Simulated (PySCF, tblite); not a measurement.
# C₃H₇N: changes of charge, part 2 of 3

tblite 0.8.0 and PySCF 2.14.0. Atoms count from 0. Earlier steps stand in the parts before.

## 8. Optimising the geometry with GFN2-xTB

This step treats C3H7N+ (doublet), labelled `C[C@@H]1C[NH+]1` (the label fixes atoms and charge, not where charge and spin sit).

Job settings and geometry (Å):

```
{"job": {"kind": "relax", "xc": "GFN2-xTB", "basis": "xTB"}, "charge": 1, "multiplicity": 2}
C      1.317500     0.131600     0.040100
C     -0.025600    -0.450900    -0.390700
C     -1.245000     0.322500    -0.279000
N     -1.028100    -0.768400     0.605700
H      1.156200     0.907900     0.828500
H      1.802400     0.604400    -0.818500
H      1.974700    -0.625700     0.445900
H      0.068900    -1.199400    -1.162400
H     -2.058000     0.176700    -1.012300
H     -1.192100     1.353100     0.103900
H     -0.746000    -0.440800     1.535200
```

The log of the run:

```text
step      E/eV     max force
  0    -336.30438    2.747
  1    -336.53168    1.861
  2    -336.60796    0.853
  3    -336.63999    0.587
  4    -336.66466    0.393
  5    -336.67963    0.314
  6    -336.69004    0.281
  7    -336.69913    0.269
  8    -336.70838    0.287
  9    -336.71554    0.200
 10    -336.71960    0.220
 11    -336.72216    0.214
 12    -336.72467    0.181
 13    -336.72775    0.180
 14    -336.73096    0.209
 15    -336.73342    0.174
 16    -336.73490    0.101
 17    -336.73588    0.083
 18    -336.73677    0.080
 19    -336.73750    0.087
 20    -336.73794    0.057
 21    -336.73816    0.038
 22    -336.73829    0.028
 23    -336.73837    0.024
 24    -336.73845    0.024
 25    -336.73851    0.021
 26    -336.73855    0.019
 27    -336.73859    0.017
 28    -336.73863    0.016
 29    -336.73868    0.023
 30    -336.73875    0.024
 31    -336.73883    0.027
 32    -336.73890    0.023
 33    -336.73895    0.016
 34    -336.73899    0.015
 35    -336.73902    0.016
 36    -336.73907    0.022
 37    -336.73910    0.020
 38    -336.73913    0.015
 39    -336.73916    0.014
 40    -336.73919    0.015
 41    -336.73922    0.015
 42    -336.73925    0.016
 43    -336.73928    0.017
 44    -336.73932    0.018
 45    -336.73939    0.025
 46    -336.73949    0.031
 47    -336.73962    0.037
 48    -336.73976    0.042
 49    -336.73988    0.035
 50    -336.73999    0.030
 51    -336.74005    0.029
 52    -336.74010    0.025
 53    -336.74016    0.024
 54    -336.74023    0.029
 55    -336.74029    0.023
 56    -336.74032    0.010
```

The steps of the relaxation: (not every step is listed)

```tsv
step	energy from step 0 (eV)	largest force (eV/Å)
0	0.0000	2.7468
1	-0.2273	1.8613
2	-0.3036	0.8532
3	-0.3356	0.5868
4	-0.3603	0.3935
5	-0.3752	0.3144
6	-0.3857	0.2809
7	-0.3948	0.2694
8	-0.4040	0.2872
12	-0.4203	0.1811
16	-0.4305	0.1011
20	-0.4336	0.0566
24	-0.4341	0.0241
28	-0.4343	0.0164
32	-0.4345	0.0227
36	-0.4347	0.0220
40	-0.4348	0.0146
44	-0.4349	0.0184
48	-0.4354	0.0419
51	-0.4357	0.0287
52	-0.4357	0.0246
53	-0.4358	0.0244
54	-0.4359	0.0291
55	-0.4359	0.0229
56	-0.4359	0.0098
```

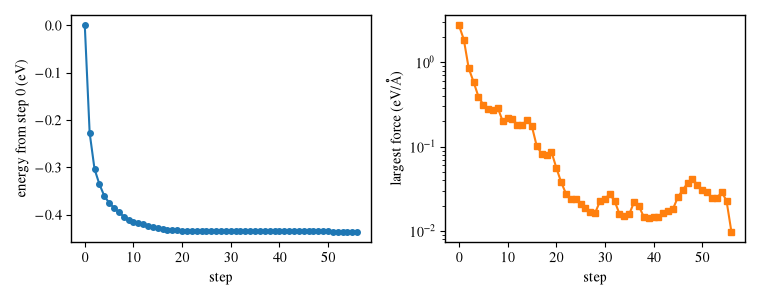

Energy and force, step by step.

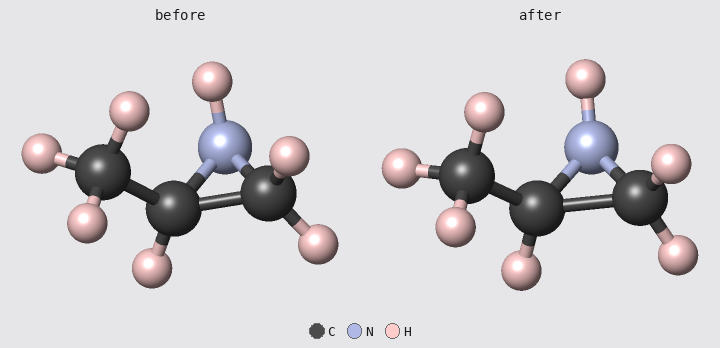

Before and after, at one scale.

Distances of close pairs at the start and the end, largest changes first:

```tsv
bond	before (Å)	after (Å)	change (Å)
C1–C2	1.448	1.554	+0.106
C1–N3	1.449	1.403	-0.046
C0–C1	1.526	1.484	-0.043
C2–N3	1.421	1.390	-0.031
C0–H4	1.118	1.088	-0.030
C2–H8	1.105	1.086	-0.018
C2–H9	1.101	1.087	-0.014
C0–H6	1.082	1.095	+0.013
```

The end geometry stands in the next job.

## 9. Infrared spectrum with GFN2-xTB

Job settings and geometry (Å):

```
{"job": {"kind": "ir", "xc": "GFN2-xTB", "basis": "xTB"}, "charge": 1, "multiplicity": 2}
C      1.354129     0.117628     0.048106
C      0.028662    -0.432952    -0.327240
C     -1.310105     0.355860    -0.286493
N     -0.967866    -0.620741     0.642126
H      1.295625     0.797980     0.895656
H      1.785382     0.628145    -0.817801
H      2.067604    -0.676093     0.292013
H      0.041141    -1.156687    -1.140980
H     -1.980452     0.086250    -1.097604
H     -1.419624     1.384721     0.047240
H     -0.869736    -0.473042     1.641479
```

The log of the run:

```text
mode    cm-1     km/mol
  1     126.6      7.90
  2     303.9      2.54
  3     381.8      3.59
  4     686.8    119.29
  5     770.1    127.81
  6     828.6     74.70
  7     876.7     29.57
  8     928.7     10.73
  9     974.9     31.54
 10     982.9      0.28
 11    1023.8     40.67
 12    1060.8     17.48
 13    1099.3     28.73
 14    1180.7     10.09
 15    1249.4      5.60
 16    1339.1    250.75
 17    1351.4     53.00
 18    1376.8      6.81
 19    1411.5     59.70
 20    1443.5     19.20
 21    2947.2     24.16
 22    2973.5     19.19
 23    2981.8    108.32
 24    3010.8     56.05
 25    3020.0     12.80
 26    3043.8      2.70
 27    3351.5     70.52
ZPE 243.596  H(298)-E 258.896  G(298)-E 171.463 kJ/mol  S 293.25 J/(mol K)
```

Hardware: 1 thread of Arm Neoverse V1, shared host.

The strongest bands and the atoms that carry them (share of the mass-weighted mode):

```tsv
cm⁻¹	km/mol	atoms
687	119.3	H10 37 %, C1 19 %, C2 14 %, H8 11 %
770	127.8	H10 30 %, N3 18 %, C1 13 %, C2 13 %
829	74.7	H8 31 %, H9 25 %
1339	250.8	H6 39 %, H5 36 %, C0 13 %, H4 10 %
1412	59.7	H4 24 %, H5 19 %, C2 13 %, H6 11 %
2982	108.3	H5 49 %, H6 30 %, H7 13 %
3011	56.0	H8 79 %, H9 14 %
3352	70.5	H10 93 %
```

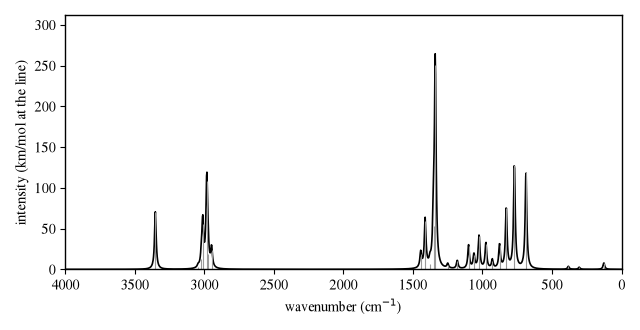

The infrared spectrum from these modes, unscaled. Lines are broadened to a width of 14 cm⁻¹ (Lorentzian).

## 10. Optimising the geometry at PBE0-D3(BJ)/def2-SVP

This step treats C3H7N+ (doublet), labelled `C[C@@H]1C[NH+]1` (the label fixes atoms and charge, not where charge and spin sit).

The job, as its differences from that of step 9:

```diff
@@ -1,2 +1,2 @@
-{"job": {"kind": "ir", "xc": "GFN2-xTB", "basis": "xTB"}, "charge": 1, "multiplicity": 2}
+{"job": {"xc": "PBE0", "basis": "def2-SVP", "d3": "d3bj", "grid": 1, "kind": "geom"}, "charge": 1, "multiplicity": 2}
 C      1.354129     0.117628     0.048106
```

The log of the run:

```text
step   0  E = -172.59212523  max force = 0.011378
step   1  E = -172.59383762  max force = 0.003361
step   2  E = -172.59393267  max force = 0.001328
step   3  E = -172.59399060  max force = 0.000803
step   4  E = -172.59399517  max force = 0.000212
optimisation converged
```

Wall time 20 s (1 thread of Arm Neoverse V1, shared host).

Step by step:

```tsv
step	energy from step 0 (eV)	largest force component (eV/Å)
0	0.0000	0.5851
1	-0.0466	0.1728
2	-0.0492	0.0683
3	-0.0508	0.0413
4	-0.0509	0.0109
```

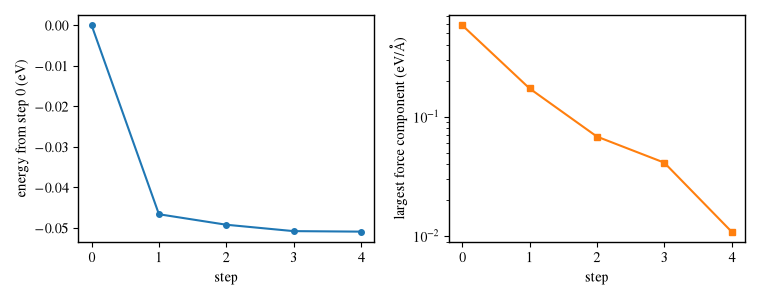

Energy and force, step by step.

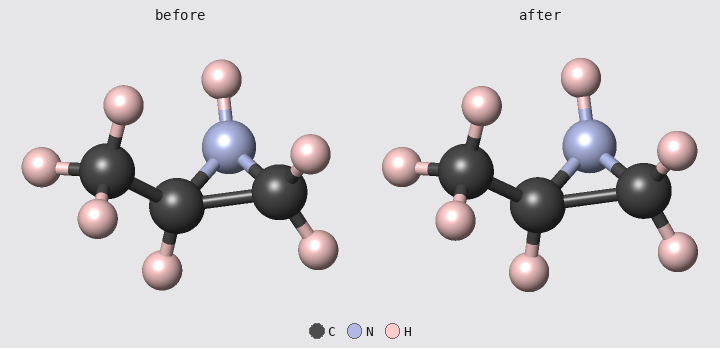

The geometry before (left) and after (right).

Close pairs (by a distance rule), those that changed most:

```tsv
bond	before (Å)	after (Å)	change (Å)
C1–C2	1.554	1.603	+0.049
N3–H10	1.015	1.027	+0.012
C2–H8	1.086	1.098	+0.012
C1–H7	1.089	1.100	+0.011
C0–H4	1.088	1.099	+0.010
C2–H9	1.087	1.097	+0.009
C0–H6	1.095	1.103	+0.008
C0–H5	1.094	1.102	+0.008
```

The final coordinates are the input of the step that follows.

```tsv
at the end point	value
point group (found at 0.08 Å tolerance)	C1
rotational constants (GHz, main isotopes)	18.285, 6.184, 5.623
⟨S²⟩	0.753
```

## 11. Harmonic vibrations (C3H7N+ (doublet), C[C@@H]1C[NH+]1): PBE0-D3(BJ)/def2-SVP

Job settings and geometry (Å):

```
{"job": {"xc": "PBE0", "basis": "def2-SVP", "d3": "d3bj", "grid": 2, "kind": "hessian"}, "charge": 1, "multiplicity": 2}
C      1.385149     0.098897     0.043377
C      0.042311    -0.417241    -0.320871
C     -1.358214     0.361113    -0.266833
N     -0.951439    -0.603994     0.650080
H      1.351507     0.813347     0.877273
H      1.827355     0.590847    -0.837788
H      2.055163    -0.736601     0.307679
H     -0.024668    -1.099309    -1.181351
H     -1.971876     0.040208    -1.118854
H     -1.514612     1.382551     0.100252
H     -0.816254    -0.414005     1.650409
```

The log of the run:

```text
coarse grid: 8664 points
cycle   1  E = -172.5460084159  dE =  7.373e-01  |g| = 2.154e-01  |ddm| = 2.249e+00
cycle   2  E = -172.5455569876  dE =  4.514e-04  |g| = 2.326e-01  |ddm| = 5.500e-01
cycle   3  E = -172.5728413405  dE = -2.728e-02  |g| = 4.027e-02  |ddm| = 2.371e-01
cycle   4  E = -172.5733220244  dE = -4.807e-04  |g| = 2.321e-02  |ddm| = 4.863e-02
cycle   5  E = -172.5736177093  dE = -2.957e-04  |g| = 8.944e-03  |ddm| = 2.771e-02
cycle   6  E = -172.5736650762  dE = -4.737e-05  |g| = 2.773e-03  |ddm| = 1.004e-02
cycle   7  E = -172.5736735396  dE = -8.463e-06  |g| = 1.008e-03  |ddm| = 6.116e-03
final grid: 82224 points
cycle   8  E = -172.5940168517  dE = -2.085e-05  |g| = 3.776e-03  |ddm| = 1.305e-02
cycle   9  E = -172.5940167638  dE =  8.792e-08  |g| = 3.901e-03  |ddm| = 7.109e-03
cycle  10  E = -172.5940245602  dE = -7.796e-06  |g| = 3.568e-04  |ddm| = 3.629e-03
cycle  11  E = -172.5940246154  dE = -5.518e-08  |g| = 1.810e-04  |ddm| = 4.319e-04
cycle  12  E = -172.5940246331  dE = -1.763e-08  |g| = 4.744e-05  |ddm| = 1.679e-04
cycle  13  E = -172.5940246360  dE = -2.911e-09  |g| = 3.655e-05  |ddm| = 1.085e-04
cycle  14  E = -172.5940246369  dE = -9.814e-10  |g| = 1.264e-05  |ddm| = 5.383e-05
cycle  15  E = -172.5940246371  dE = -1.475e-10  |g| = 4.676e-06  |ddm| = 2.622e-05
cycle  16  E = -172.5940246371  dE = -1.450e-11  |g| = 1.692e-06  |ddm| = 6.535e-06
converged SCF energy = -172.5940246371

mode    cm-1
  1     173.0
  2     298.4
  3     401.4
  4     478.0
  5     783.7
  6     862.7
  7     889.6
  8     941.3
  9     990.2
 10    1006.0
 11    1070.5
 12    1103.8
 13    1176.9
 14    1262.6
 15    1319.0
 16    1372.6
 17    1392.9
 18    1429.2
 19    1445.9
 20    1488.6
 21    3056.3
 22    3121.6
 23    3145.7
 24    3149.7
 25    3186.1
 26    3249.0
 27    3507.1
ZPE 253.021  H(298)-E 268.254  G(298)-E 181.131 kJ/mol  S 292.21 J/(mol K)
```

It took 7 min on 1 thread of Arm Neoverse V1, shared host; peak memory 1.5 GiB.

Zero-point energy 253.02 kJ/mol (xTB gave 243.60).

## 12. Single point (C3H7N): wB97X-D3(BJ)/ma-def2-TZVP

Geometry: PBE0-D3(BJ)/def2-SVP, that of another charge or spin state.

The job, as its differences from that of step 11:

```diff
@@ -1,2 +1,2 @@
-{"job": {"xc": "PBE0", "basis": "def2-SVP", "d3": "d3bj", "grid": 2, "kind": "hessian"}, "charge": 1, "multiplicity": 2}
+{"job": {"kind": "sp", "xc": "wB97X", "basis": "ma-def2-TZVP", "d3": "d3bj", "grid": 2}, "charge": 0, "multiplicity": 1}
 C      1.385149     0.098897     0.043377
```

The log of the run:

```text
coarse grid: 8664 points
cycle   1  E = -173.3570707113  dE =  6.532e-01  |g| = 2.957e-01  |ddm| = 2.376e+00
cycle   2  E = -173.3719278884  dE = -1.486e-02  |g| = 2.071e-01  |ddm| = 8.797e-01
cycle   3  E = -173.3795403339  dE = -7.612e-03  |g| = 4.513e-02  |ddm| = 2.977e-01
cycle   4  E = -173.3799879610  dE = -4.476e-04  |g| = 1.060e-02  |ddm| = 6.973e-02
cycle   5  E = -173.3800211517  dE = -3.319e-05  |g| = 3.186e-03  |ddm| = 2.586e-02
cycle   6  E = -173.3800246504  dE = -3.499e-06  |g| = 8.426e-04  |ddm| = 1.242e-02
final grid: 82224 points
cycle   7  E = -173.3655227673  dE = -3.793e-05  |g| = 2.502e-03  |ddm| = 4.494e-02
cycle   8  E = -173.3655237947  dE = -1.027e-06  |g| = 1.697e-03  |ddm| = 6.975e-03
cycle   9  E = -173.3655244027  dE = -6.079e-07  |g| = 2.617e-04  |ddm| = 1.810e-03
cycle  10  E = -173.3655244271  dE = -2.438e-08  |g| = 1.488e-04  |ddm| = 9.847e-04
cycle  11  E = -173.3655244328  dE = -5.719e-09  |g| = 2.779e-05  |ddm| = 1.832e-04
converged SCF energy = -173.3655244328
```

It took 6.3 s on 1 thread of Arm Neoverse V1, shared host; peak memory 0.6 GiB.

## 13. Single point (C3H7N+ (doublet), C[C@@H]1C[NH+]1): wB97X-D3(BJ)/ma-def2-TZVP

Geometry: PBE0-D3(BJ)/def2-SVP.

The job, as its differences from that of step 12:

```diff
@@ -1,2 +1,2 @@
-{"job": {"kind": "sp", "xc": "wB97X", "basis": "ma-def2-TZVP", "d3": "d3bj", "grid": 2}, "charge": 0, "multiplicity": 1}
+{"job": {"kind": "sp", "xc": "wB97X", "basis": "ma-def2-TZVP", "d3": "d3bj", "grid": 2}, "charge": 1, "multiplicity": 2}
 C      1.385149     0.098897     0.043377
```

The log of the run:

```text
final grid: 82224 points
cycle   1  E = -173.0300808679  dE = -2.365e-02  |g| = 2.877e-01  |ddm| = 6.436e-01
cycle   2  E = -173.0343029038  dE = -4.222e-03  |g| = 2.694e-01  |ddm| = 2.989e-01
cycle   3  E = -173.0631031310  dE = -2.880e-02  |g| = 2.468e-02  |ddm| = 1.622e-01
cycle   4  E = -173.0634189362  dE = -3.158e-04  |g| = 7.201e-03  |ddm| = 1.882e-02
cycle   5  E = -173.0634830211  dE = -6.408e-05  |g| = 2.719e-03  |ddm| = 1.385e-02
cycle   6  E = -173.0634988385  dE = -1.582e-05  |g| = 1.557e-03  |ddm| = 5.998e-03
cycle   7  E = -173.0635040621  dE = -5.224e-06  |g| = 7.497e-04  |ddm| = 3.414e-03
cycle   8  E = -173.0635058447  dE = -1.783e-06  |g| = 3.678e-04  |ddm| = 2.251e-03
cycle   9  E = -173.0635063297  dE = -4.850e-07  |g| = 1.683e-04  |ddm| = 1.208e-03
cycle  10  E = -173.0635064109  dE = -8.124e-08  |g| = 7.534e-05  |ddm| = 4.843e-04
cycle  11  E = -173.0635064274  dE = -1.645e-08  |g| = 2.287e-05  |ddm| = 2.829e-04
cycle  12  E = -173.0635064280  dE = -5.628e-10  |g| = 1.486e-05  |ddm| = 5.451e-05
converged SCF energy = -173.0635064280
```

It took 19 s on 1 thread of Arm Neoverse V1, shared host; peak memory 0.67 GiB.

## 14. Single point (C₃H₇N): wB97X-D3(BJ)/ma-def2-TZVP in acetonitrile

Geometry: PBE0-D3(BJ)/def2-SVP.

Job settings and geometry (Å):

```
{"job": {"kind": "sp", "xc": "wB97X", "basis": "ma-def2-TZVP", "d3": "d3bj", "grid": 2, "solvent": "acetonitrile"}, "charge": 0, "multiplicity": 1}
C      1.301231     0.137753     0.045389
C     -0.014873    -0.459588    -0.367639
C     -1.262482     0.330156    -0.282209
N     -1.025570    -0.782973     0.626298
H      1.159437     0.911735     0.817147
H      1.813376     0.606164    -0.809713
H      1.974239    -0.631509     0.456909
H      0.057458    -1.208403    -1.167375
H     -2.067026     0.183506    -1.011077
H     -1.182778     1.355748     0.098630
H     -0.739099    -0.436862     1.542071
```

The log of the run:

```text
final grid: 82224 points
cycle   1  E = -173.3997798972  dE = -9.074e-04  |g| = 1.975e-02  |ddm| = 2.409e-01
cycle   2  E = -173.3998810556  dE = -1.012e-04  |g| = 1.667e-02  |ddm| = 7.468e-02
cycle   3  E = -173.3999392260  dE = -5.817e-05  |g| = 3.317e-03  |ddm| = 1.863e-02
cycle   4  E = -173.3999483059  dE = -9.080e-06  |g| = 9.443e-04  |ddm| = 2.399e-02
cycle   5  E = -173.3999490857  dE = -7.797e-07  |g| = 2.318e-04  |ddm| = 6.305e-03
cycle   6  E = -173.3999491227  dE = -3.706e-08  |g| = 1.060e-04  |ddm| = 6.965e-04
cycle   7  E = -173.3999491290  dE = -6.226e-09  |g| = 1.459e-05  |ddm| = 3.543e-04
converged SCF energy = -173.3999491290
```

It took 13 s on 1 thread of Arm Neoverse V1, shared host; peak memory 0.69 GiB.

## 15. Single point (C₃H₇N+ (doublet), C[C@@H]1C[NH+]1): wB97X-D3(BJ)/ma-def2-TZVP in acetonitrile

Geometry: PBE0-D3(BJ)/def2-SVP.

Job settings and geometry (Å):

```
{"job": {"kind": "sp", "xc": "wB97X", "basis": "ma-def2-TZVP", "d3": "d3bj", "grid": 2, "solvent": "acetonitrile"}, "charge": 1, "multiplicity": 2}
C      1.385149     0.098897     0.043377
C      0.042311    -0.417241    -0.320871
C     -1.358214     0.361113    -0.266833
N     -0.951439    -0.603994     0.650080
H      1.351507     0.813347     0.877273
H      1.827355     0.590847    -0.837788
H      2.055163    -0.736601     0.307679
H     -0.024668    -1.099309    -1.181351
H     -1.971876     0.040208    -1.118854
H     -1.514612     1.382551     0.100252
H     -0.816254    -0.414005     1.650409
```

The log of the run:

```text
final grid: 82224 points
cycle   1  E = -173.1624067493  dE = -8.602e-04  |g| = 9.074e-03  |ddm| = 1.424e-01
cycle   2  E = -173.1624834603  dE = -7.671e-05  |g| = 4.334e-03  |ddm| = 3.686e-02
cycle   3  E = -173.1624972406  dE = -1.378e-05  |g| = 1.853e-03  |ddm| = 7.712e-03
cycle   4  E = -173.1625022809  dE = -5.040e-06  |g| = 6.869e-04  |ddm| = 5.794e-03
cycle   5  E = -173.1625034932  dE = -1.212e-06  |g| = 4.836e-04  |ddm| = 1.511e-03
cycle   6  E = -173.1625040770  dE = -5.838e-07  |g| = 2.456e-04  |ddm| = 9.688e-04
cycle   7  E = -173.1625044403  dE = -3.632e-07  |g| = 1.182e-04  |ddm| = 1.131e-03
cycle   8  E = -173.1625044823  dE = -4.197e-08  |g| = 5.099e-05  |ddm| = 3.615e-04
cycle   9  E = -173.1625044884  dE = -6.187e-09  |g| = 1.949e-05  |ddm| = 1.419e-04
converged SCF energy = -173.1625044884
```

Run time: 16 s. Hardware: 1 thread of Arm Neoverse V1, shared host; peak memory 0.69 GiB.

[end of part 2 of 3]
